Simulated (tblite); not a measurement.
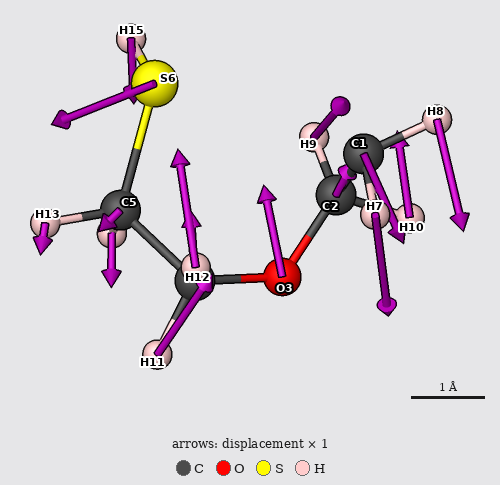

A relaxation of C4H9OS (multiplicity 2). The starting structure is drawn; purple arrows show the displacements, at their true length. The two geometries are superimposed by the best rigid fit.

Style: ball-and-stick. Shown at a tilt.

These are results of tblite, GFN2-xTB geometry optimisation, gas phase, not measurements. 

Q: What did the optimiser do to the structure, and how much energy did it gain?

A: After 205 geometry steps the energy has fallen by 134.0 kJ/mol. An H atom moves most after the best rigid fit: 2.00 Å. Largest moves by element: H 2.00 Å, S 1.88 Å, C 1.41 Å, O 1.32 Å. Some distances before and after: H–S 1.429 → 1.328 Å, C–O 1.339 → 1.411 Å, C–C 1.543 → 1.472 Å, C–H 1.118 → 1.071 Å. Among the angles between lasting bonds that change: C–C–H 105.4° → 119.9°, H–C–H 105.2° → 119.6°, C–S–H 107.2° → 94.6°. Groups turn about C–O by about 125°, C–S by about 85°.

Run time: the GFN2-xTB geometry optimisation behind this (15 atoms in its input) took 0.83 s on one thread of Arm Neoverse V2, with a peak memory of 0.18 GiB. The host was shared, so the time is rough.
